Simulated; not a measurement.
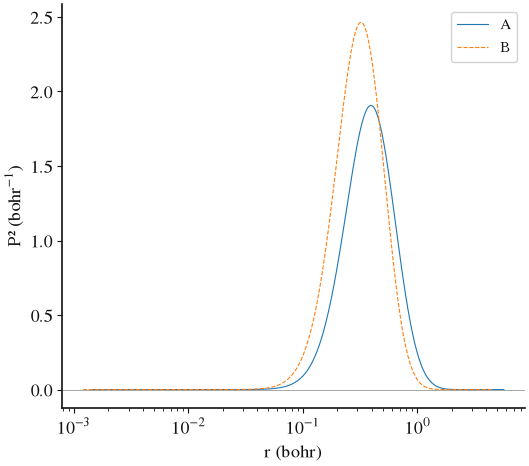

Two nuclei with the same 36 electrons, [Kr], were computed: Mo⁶⁺; Rb⁺. All numbers are computed, not measured: scalar-relativistic Kohn-Sham, PBE, spin-polarised, spherical densities, finite nucleus (the in-house radial solver).

The plot shows P² of the 3d down orbital in both runs (large components where relativistic).

### Which curve belongs to which run?

A is Rb⁺ (⟨r⟩ = 0.525 bohr, eigenvalue −109.7 eV); B is Mo⁶⁺ (⟨r⟩ = 0.414 bohr, eigenvalue −306.8 eV). The larger nuclear charge pulls the orbital in.

Run times: of two timed runs behind this, the shorter took 6.9 s of wall time and the longer 8.6 s, on one thread (processor not recorded).
